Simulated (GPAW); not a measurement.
# In2Te2 monolayer: work function by functional and basis

Aim: the work function of both faces of In2Te2 monolayer, and its spread over functionals and bases. Where a layer proves gapped, the work function hangs on where the smearing puts the Fermi level, and the band edges take its place.

Method: GPAW, PAW setups; layer in a repeated cell with vacuum, relaxation of atoms and in-plane cell, in the first sound run; inputs show where later runs differ, in GPAW 26.7.0.

## 1. Starting point

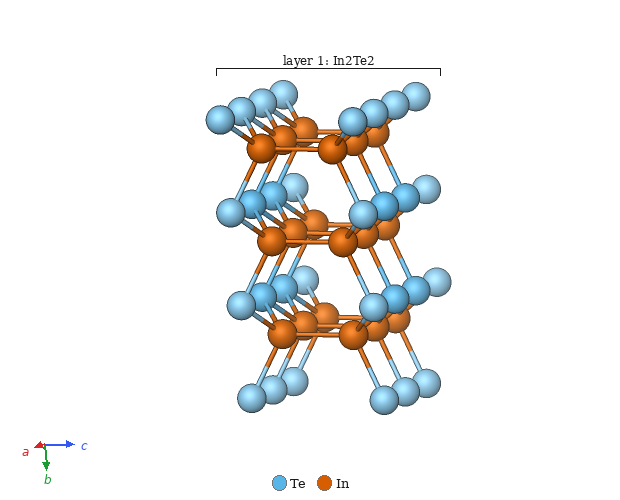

Start, viewed from the side, with the c axis across the page; tellurium blue, indium orange. 2×2×1 cells are drawn. Some periodic images of atoms are drawn too.

The cell holds 4 atoms: 2 Te and 2 In. Its edges and angles: a = 4.415 Å, b = 4.415 Å, c = 21.299 Å, α = 90.0°, β = 90.0°, γ = 120.0°. Vacuum lies along c.

## 2. Relaxing the atoms

Forces are removed first; all later runs use this geometry.

Input file run.py:

```python
import json
import numpy as np
from ase import Atoms
from ase.filters import FrechetCellFilter
from ase.optimize import BFGS
from gpaw import GPAW, PW

slab = Atoms(
    ['Te', 'In', 'In', 'Te'],
    positions=[
        [-0.00000, 2.54889, 8.00000],
        [0.00000, 0.00000, 9.22967],
        [0.00000, 0.00000, 12.06967],
        [-0.00000, 2.54889, 13.29933]],
    cell=[[4.4148, 0.0, 0.0], [-2.2074, 3.82333, 0.0], [0.0, 0.0, 21.2993]],
    pbc=[True, True, True])

slab.calc = GPAW(mode=PW(600), xc='PBE', kpts={'size': (9, 9, 1), 'gamma': True},
                 occupations={'name': 'fermi-dirac', 'width': 0.05}, nbands='160%',
                 convergence={'density': 1e-05}, maxiter=200,
                 symmetry={'tolerance': 1e-3}, txt='slab.txt')
result = {}
# The in-plane cell is free; stress needs a cell that repeats along all three vectors
path = []
opt = BFGS(FrechetCellFilter(slab, mask=[1, 1, 0, 0, 0, 1]), maxstep=0.2)
opt.attach(lambda: path.append((slab.get_potential_energy(), slab.positions.tolist(), slab.get_forces().tolist())))
result['relaxed'] = bool(opt.run(fmax=0.02, steps=45))
result['path'] = path
result['cell'] = slab.cell.tolist()
print('in-plane lattice', slab.cell.cellpar().round(4)[[0, 1, 5]])
energy = slab.get_potential_energy()
fermi = slab.calc.get_fermi_level()
v = slab.calc.get_electrostatic_potential().mean((0, 1)) - fermi
n = slab.calc.get_pseudo_density().mean((0, 1))
L = slab.cell[2, 2]
z = np.arange(len(v)) * L / len(v)
low, high = slab.positions[:, 2].min(), slab.positions[:, 2].max()
below, above = np.interp([low - 5.8, high + 5.8], z, v)
slopes = [np.interp(x, z, np.gradient(v, z)) for x in (low - 5.8, high + 5.8)]
eps = np.array([[slab.calc.get_eigenvalues(k, s) for k in range(len(slab.calc.get_ibz_k_points()))]
                for s in range(slab.calc.get_number_of_spins())]) - fermi
top, bottom = eps[eps < 0].max(), eps[eps > 0].min()
dipole = slab.get_dipole_moment()[2]
print(f'energy {energy:.4f} eV, Fermi level {fermi:.4f} eV, dipole {dipole:.5f} e A')
print(f'potential 5.8 A off the faces, from the Fermi level: lower {below:.4f} eV, upper {above:.4f} eV')
print(f'slope of the potential there: lower {slopes[0]:.5f}, upper {slopes[1]:.5f} eV/A')
print(f'nearest levels on the mesh: {top:.4f} and {bottom:.4f} eV')
print('magnetic moment', round(slab.get_magnetic_moment(), 3))
result.update(energy=energy, fermi=fermi, dipole=dipole, below=below, above=above, slopes=slopes, edges=[top, bottom],
              z=z.tolist(), v=v.tolist(), n=n.tolist(), positions=slab.positions.tolist(),
              forces=slab.get_forces(apply_constraint=False).tolist(), moments=slab.get_magnetic_moments().tolist())
json.dump(result, open('result.json', 'w'))
```

The run is started by

```sh
$ OMP_NUM_THREADS=1 OPENBLAS_NUM_THREADS=1 python run.py
```

What it wrote:

```text
Step          Energy          fmax
BFGS:    0      -13.272230        0.700777
BFGS:    1      -13.296826        0.527101
BFGS:    2      -13.333263        0.178919
BFGS:    3      -13.335015        0.173733
BFGS:    4      -13.357545        0.111813
BFGS:    5      -13.358075        0.094095
BFGS:    6      -13.358630        0.070474
BFGS:    7      -13.359426        0.081272
BFGS:    8      -13.360150        0.057582
BFGS:    9      -13.360424        0.017347
in-plane lattice [  4.3659   4.3659 120.    ]
energy -13.3604 eV, Fermi level -0.9233 eV, dipole -0.00010 e A
potential 5.8 A off the faces, from the Fermi level: lower 4.6764 eV, upper 4.6753 eV
slope of the potential there: lower 0.00031, upper 0.00023 eV/A
nearest levels on the mesh: -0.7463 and 0.6367 eV
magnetic moment 0.0
```

Wall time 10 min (1 thread of Arm Neoverse V2, shared host); peak memory 0.51 GiB.

This step gave:

```yaml
dipole_along_the_normal: -9.90e-5 e·Å
levels_nearest_the_fermi_level_on_the_mesh: -0.7463, 0.6367 eV from the Fermi level
```

The electrostatic potential energy of an electron (without an applied field's), less the Fermi level, planar mean oscillates, so the rows of the table below give means over windows of 2 Å about each position, cut where the curve ends. Its maxima inside the range that stand out by 2 % of the span (Å: eV): 8.6: -6.21, 10.6: 2.47, 12.7: -6.21. Its minima: 7.9: -13.0, 9.2: -10.7, 12.1: -10.7, 13.4: -13.0.

Electrostatic potential energy of an electron (without an applied field's), less the Fermi level, planar mean against z; means over each step:

```csv
z (Å),"electrostatic potential energy of an electron (without an applied field's), less the Fermi level, planar mean (eV)"
0,4.68
2,4.68
4,4.67
6,3.94
8,-7.75
10,-2.57
12,-5.89
14,-4.20
16,4.57
18,4.67
20,4.68
```

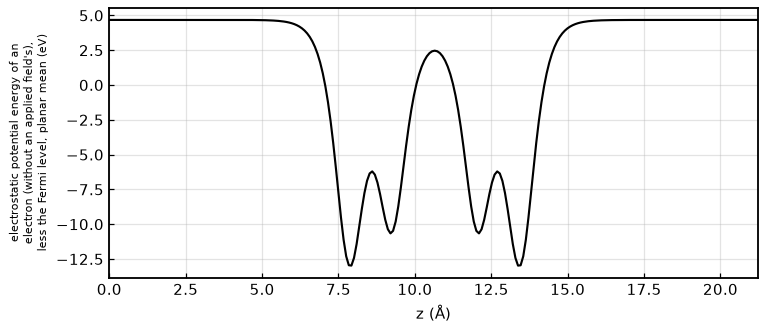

Electrostatic potential energy of an electron (without an applied field's), less the Fermi level, planar mean against z.

The pseudo valence density, planar mean oscillates, so the rows of the table below give means over windows of 1.87 Å about each position, cut where the curve ends. Its maxima inside the range that stand out by 2 % of the span (Å: e/Å³): 7.3: 0.204, 9.2: 0.849, 12.1: 0.849, 14.0: 0.204. Its minima: 7.8: 0.0898, 10.7: 0.0667, 13.5: 0.0898.

The pseudo valence density, planar mean by z; means over each step:

```csv
z (Å),"pseudo valence density, planar mean (e/Å³)"
2.81,4.4e-6
4.68,7.4e-4
6.54,0.0766
8.42,0.368
10.29,0.196
12.16,0.456
14.03,0.129
15.90,0.00560
17.77,3.3e-5
```

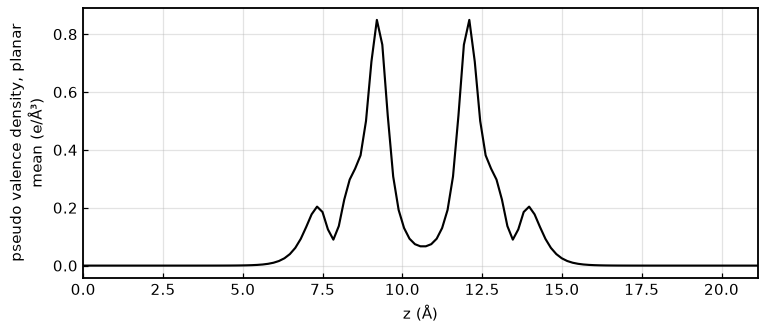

Pseudo valence density, planar mean, plotted against z.

The relaxation lowered the energy of the cell by 0.0882 eV (energies extrapolated to zero smearing; the optimiser's log prints free energies). The largest force left on a free atom is 0.017 eV/Å.

## 3. The slab's potential

The work function is the vacuum plateau of the electrostatic potential less the Fermi level; a dipole layer lets the two faces have plateaus of their own.

This step: GPAW, PAW setups; slab in vacuum (GPAW 26.7.0).

The cell differs from the one that the last finished run ended in (c 21.299 → 21.585 Å).

run.py, as its differences from that of step 2:

```diff
@@ -3,4 +3,2 @@
 from ase import Atoms
-from ase.filters import FrechetCellFilter
-from ase.optimize import BFGS
 from gpaw import GPAW, PW
@@ -10,22 +8,15 @@
     positions=[
-        [-0.00000, 2.54889, 8.00000],
-        [0.00000, 0.00000, 9.22967],
-        [0.00000, 0.00000, 12.06967],
-        [-0.00000, 2.54889, 13.29933]],
-    cell=[[4.4148, 0.0, 0.0], [-2.2074, 3.82333, 0.0], [0.0, 0.0, 21.2993]],
-    pbc=[True, True, True])
+        [-0.00000, 2.52067, 8.00000],
+        [-0.00000, 0.00000, 9.38422],
+        [0.00000, 0.00000, 12.20074],
+        [0.00000, 2.52067, 13.58494]],
+    cell=[[4.36592, -0.0, 0.0], [-2.18296, 3.781, 0.0], [0.0, 0.0, 21.5849]],
+    pbc=[True, True, False])
 
-slab.calc = GPAW(mode=PW(600), xc='PBE', kpts={'size': (9, 9, 1), 'gamma': True},
+slab.calc = GPAW(mode=PW(400), xc='PBE', kpts={'size': (9, 9, 1), 'gamma': True},
                  occupations={'name': 'fermi-dirac', 'width': 0.05}, nbands='160%',
                  convergence={'density': 1e-05}, maxiter=200,
+                 poissonsolver={'dipolelayer': 'xy'},
                  symmetry={'tolerance': 1e-3}, txt='slab.txt')
 result = {}
-# The in-plane cell is free; stress needs a cell that repeats along all three vectors
-path = []
-opt = BFGS(FrechetCellFilter(slab, mask=[1, 1, 0, 0, 0, 1]), maxstep=0.2)
-opt.attach(lambda: path.append((slab.get_potential_energy(), slab.positions.tolist(), slab.get_forces().tolist())))
-result['relaxed'] = bool(opt.run(fmax=0.02, steps=45))
-result['path'] = path
-result['cell'] = slab.cell.tolist()
-print('in-plane lattice', slab.cell.cellpar().round(4)[[0, 1, 5]])
 energy = slab.get_potential_energy()
```

What it wrote:

```text
energy -13.0526 eV, Fermi level -0.9736 eV, dipole 0.00009 e A
potential 5.8 A off the faces, from the Fermi level: lower 4.6814 eV, upper 4.6732 eV
slope of the potential there: lower 0.00001, upper -0.00001 eV/A
nearest levels on the mesh: -0.7442 and 0.6346 eV
magnetic moment 0.0
```

Wall time 42 s (1 thread); peak memory 0.25 GiB.

Numbers from this step:

| Property | Result |
| --- | --- |
| dipole along the normal | 9.21e-5 e·Å |
| levels nearest the Fermi level on the mesh | -0.7442, 0.6346 eV from the Fermi level |
| upper work function | 4.673 eV |
| lower work function | 4.681 eV |
| upper ionisation energy | 5.417 eV |

The electrostatic potential energy of an electron (without an applied field's), less the Fermi level, planar mean oscillates, so the rows of the table below give means over windows of 2 Å about each position, cut where the curve ends. Its maxima inside the range that stand out by 2 % of the span (Å: eV): 8.7: -6.20, 10.8: 2.47, 12.8: -6.21. Its minima: 8.0: -13.0, 9.4: -10.6, 12.2: -10.6, 13.6: -13.0.

Table of electrostatic potential energy of an electron (without an applied field's), less the Fermi level, planar mean by z; means over each step:

```csv
z (Å),"electrostatic potential energy of an electron (without an applied field's), less the Fermi level, planar mean (eV)"
0,4.68
2,4.68
4,4.68
6,4.18
8,-7.04
10,-3.32
12,-5.21
14,-5.02
16,4.51
18,4.67
20,4.67
```

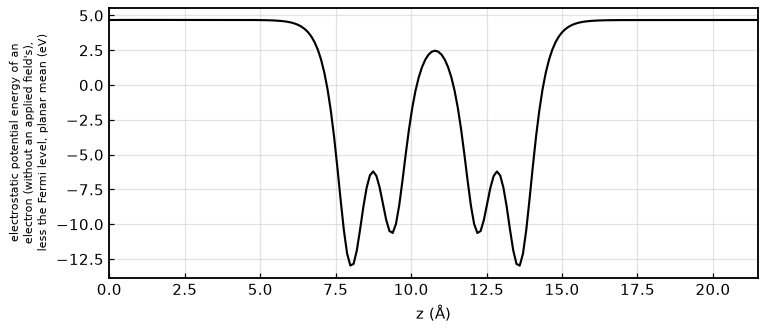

Electrostatic potential energy of an electron (without an applied field's), less the Fermi level, planar mean, plotted against z.

The pseudo valence density, planar mean oscillates, so the rows of the table below give means over windows of 1.73 Å about each position, cut where the curve ends. Its maxima inside the range that stand out by 2 % of the span (Å: e/Å³): 7.6: 0.202, 9.3: 0.818, 12.3: 0.818, 14.0: 0.201. Its minima: 8.0: 0.0899, 10.8: 0.0659, 13.6: 0.0899.

Pseudo valence density, planar mean against z; means over each step:

```csv
z (Å),"pseudo valence density, planar mean (e/Å³)"
2.59,1.7e-6
4.32,1.7e-4
6.05,0.0194
7.78,0.176
9.51,0.452
11.24,0.211
12.97,0.378
14.70,0.0931
16.43,0.00168
18.16,1.5e-5
```

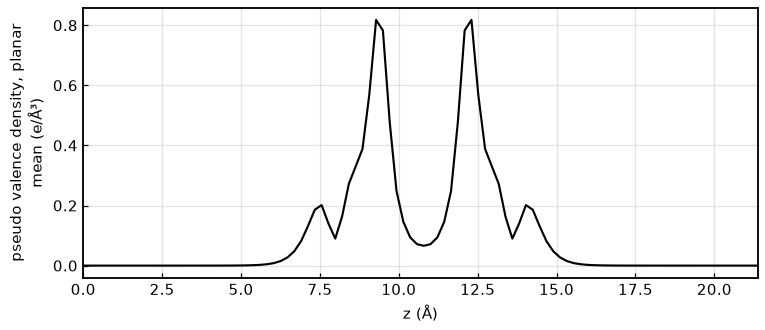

Pseudo valence density, planar mean, plotted against z.

The layer is gapped, so the Fermi level lies somewhere inside the gap, set by smearing and numerics, and these work functions are no property of the material; the band edges below the vacuum level are. The potential is flat to 6.1e-6 eV/Å where it is read, so the vacuum is wide enough.

## 4. Self-consistent run: xc = "LDA"

The same geometry under LDA, to see how far the functional moves the levels against the vacuum.

run.py, as its differences from that of step 3:

```diff
@@ -15,3 +15,3 @@
 
-slab.calc = GPAW(mode=PW(400), xc='PBE', kpts={'size': (9, 9, 1), 'gamma': True},
+slab.calc = GPAW(mode=PW(400), xc='LDA', kpts={'size': (9, 9, 1), 'gamma': True},
                  occupations={'name': 'fermi-dirac', 'width': 0.05}, nbands='160%',
```

What it wrote:

```text
energy -15.1980 eV, Fermi level -1.3024 eV, dipole 0.00009 e A
potential 5.8 A off the faces, from the Fermi level: lower 4.9747 eV, upper 4.9665 eV
slope of the potential there: lower 0.00001, upper -0.00001 eV/A
nearest levels on the mesh: -0.6746 and 0.5624 eV
magnetic moment 0.0
```

It took 41 s on 1 thread; peak memory 0.24 GiB.

This step gave:

| Quantity | Value |
| --- | --- |
| dipole along the normal | 8.74e-5 e·Å |
| levels nearest the Fermi level on the mesh | -0.6746, 0.5624 eV from the Fermi level |
| upper work function | 4.967 eV |
| lower work function | 4.975 eV |
| upper ionisation energy | 5.641 eV |

The electrostatic potential energy of an electron (without an applied field's), less the Fermi level, planar mean oscillates, so the rows of the table below give means over windows of 2 Å about each position, cut where the curve ends. Its maxima inside the range that stand out by 2 % of the span (Å: eV): 8.7: -5.80, 10.8: 2.90, 12.8: -5.80. Its minima: 8.0: -12.6, 9.4: -10.2, 12.2: -10.2, 13.6: -12.6.

Table of electrostatic potential energy of an electron (without an applied field's), less the Fermi level, planar mean by z; means over each step:

```csv
z (Å),"electrostatic potential energy of an electron (without an applied field's), less the Fermi level, planar mean (eV)"
0,4.97
2,4.97
4,4.97
6,4.48
8,-6.67
10,-2.90
12,-4.80
14,-4.67
16,4.81
18,4.97
20,4.97
```

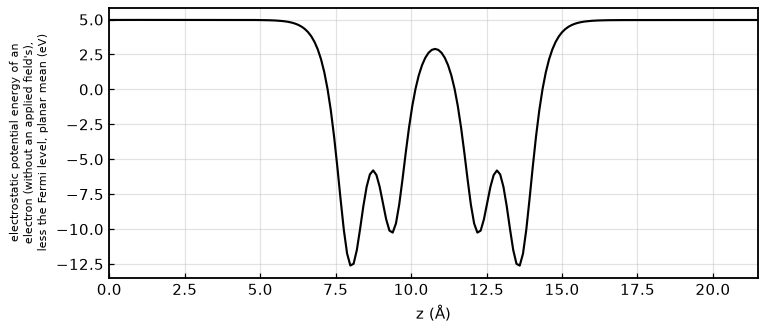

Electrostatic potential energy of an electron (without an applied field's), less the Fermi level, planar mean against z.

The pseudo valence density, planar mean oscillates, so the rows of the table below give means over windows of 1.73 Å about each position, cut where the curve ends. Its maxima inside the range that stand out by 2 % of the span (Å: e/Å³): 7.6: 0.202, 9.3: 0.815, 12.3: 0.815, 14.0: 0.202. Its minima: 8.0: 0.0884, 10.8: 0.0651, 13.6: 0.0884.

The pseudo valence density, planar mean by z; means over each step:

```csv
z (Å),"pseudo valence density, planar mean (e/Å³)"
2.59,1.4e-6
4.32,1.6e-4
6.05,0.0192
7.78,0.176
9.51,0.452
11.24,0.211
12.97,0.378
14.70,0.0931
16.43,0.00166
18.16,1.3e-5
```

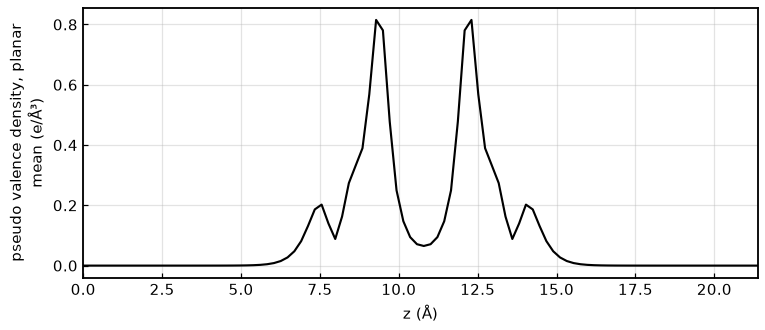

Pseudo valence density, planar mean, plotted against z.

Force by atom:

```csv
atom,x (eV/Å),y (eV/Å),z (eV/Å),size
Te1,0.000,0.000,0.450,0.450
In2,0.000,0.000,-0.035,0.035
In3,0.000,0.000,0.035,0.035
Te4,0.000,0.000,-0.450,0.450
```

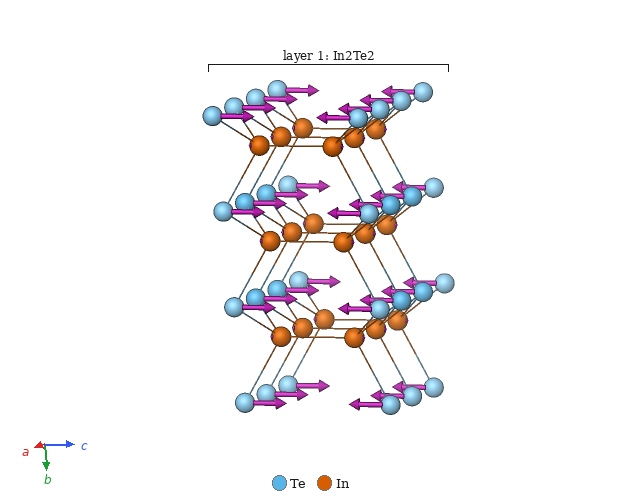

Force as arrows, the longest 0.450 eV/Å. 2×2×1 cells are drawn. Some periodic images of atoms are drawn too.

The highest filled level lies 0.675 eV under the Fermi level, so the ionisation energy from the upper face is 4.967 + 0.675 = 5.641 eV, against 5.417 eV in the base run.

## 5. Self-consistent run: xc = "revPBE"

The same geometry under revPBE, to see how far the functional moves the levels against the vacuum.

run.py, as its differences from that of step 4:

```diff
@@ -15,3 +15,3 @@
 
-slab.calc = GPAW(mode=PW(400), xc='LDA', kpts={'size': (9, 9, 1), 'gamma': True},
+slab.calc = GPAW(mode=PW(400), xc='revPBE', kpts={'size': (9, 9, 1), 'gamma': True},
                  occupations={'name': 'fermi-dirac', 'width': 0.05}, nbands='160%',
```

What it wrote:

```text
energy -12.0413 eV, Fermi level -0.8605 eV, dipole 0.00009 e A
potential 5.8 A off the faces, from the Fermi level: lower 4.5697 eV, upper 4.5615 eV
slope of the potential there: lower 0.00000, upper -0.00000 eV/A
nearest levels on the mesh: -0.7715 and 0.6645 eV
magnetic moment 0.0
```

Wall time 42 s (1 thread); peak memory 0.25 GiB.

This step gave:

```
dipole along the normal                    : 9.30e-5 e·Å
levels nearest the Fermi level on the mesh : -0.7715, 0.6645 eV from the Fermi level
upper work function                        : 4.562 eV
lower work function                        : 4.570 eV
upper ionisation energy                    : 5.333 eV
```

The highest filled level lies 0.772 eV under the Fermi level, so the ionisation energy from the upper face is 4.562 + 0.772 = 5.333 eV, against 5.417 eV in the base run.

## 6. Self-consistent run: xc = "RPBE"

The same geometry under RPBE, to see how far the functional moves the levels against the vacuum.

run.py, as its differences from that of step 5:

```diff
@@ -15,3 +15,3 @@
 
-slab.calc = GPAW(mode=PW(400), xc='revPBE', kpts={'size': (9, 9, 1), 'gamma': True},
+slab.calc = GPAW(mode=PW(400), xc='RPBE', kpts={'size': (9, 9, 1), 'gamma': True},
                  occupations={'name': 'fermi-dirac', 'width': 0.05}, nbands='160%',
```

What it wrote:

```text
energy -11.8824 eV, Fermi level -0.8465 eV, dipole 0.00009 e A
potential 5.8 A off the faces, from the Fermi level: lower 4.5701 eV, upper 4.5620 eV
slope of the potential there: lower 0.00000, upper -0.00000 eV/A
nearest levels on the mesh: -0.7781 and 0.6706 eV
magnetic moment 0.0
```

Wall time 43 s (1 thread); peak memory 0.25 GiB.

This step gave:

| Quantity | Value |
| --- | --- |
| dipole along the normal | 9.35e-5 e·Å |
| levels nearest the Fermi level on the mesh | -0.7781, 0.6706 eV from the Fermi level |
| upper ionisation energy | 5.340 eV |

The electrostatic potential energy of an electron (without an applied field's), less the Fermi level, planar mean oscillates, so the rows of the table below give means over windows of 1 Å about each position, cut where the curve ends. Its maxima inside the range that stand out by 2 % of the span (Å: eV): 8.7: -6.35, 10.8: 2.27, 12.8: -6.35. Its minima: 8.0: -13.1, 9.4: -10.8, 12.2: -10.8, 13.6: -13.1.

The electrostatic potential energy of an electron (without an applied field's), less the Fermi level, planar mean by z; means over each step:

```csv
z (Å),"electrostatic potential energy of an electron (without an applied field's), less the Fermi level, planar mean (eV)"
0,4.57
1,4.57
2,4.57
3,4.57
4,4.57
5,4.55
6,4.32
7,1.01
8,-10.3
9,-8.43
10,-3.11
11,1.41
12,-7.54
13,-8.60
14,-6.58
15,3.35
16,4.48
17,4.56
18,4.56
19,4.56
20,4.56
21,4.56
```

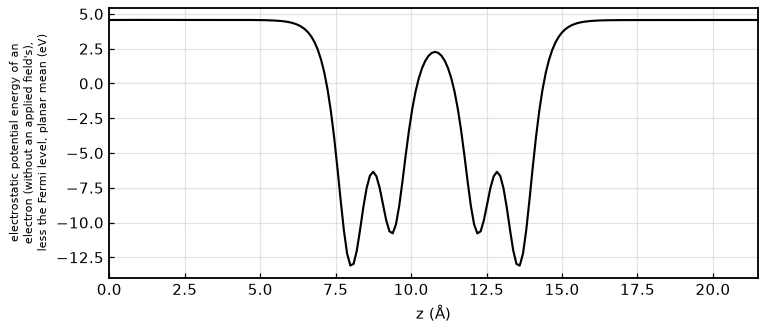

Electrostatic potential energy of an electron (without an applied field's), less the Fermi level, planar mean against z.

The highest filled level lies 0.778 eV under the Fermi level, so the ionisation energy from the upper face is 4.562 + 0.778 = 5.340 eV, against 5.417 eV in the base run.

(Part 1 of 2 ends here.)

[Logs are printed without paths, hosts, clocks, repeated set-up lines and the standing remarks that a program may print on its own settings, such as how far it seeks lower states.]

[Hosts, paths, dates, database ids (printed as entryN), source tags and the programs' standing remarks are cut or masked in the printed files.]
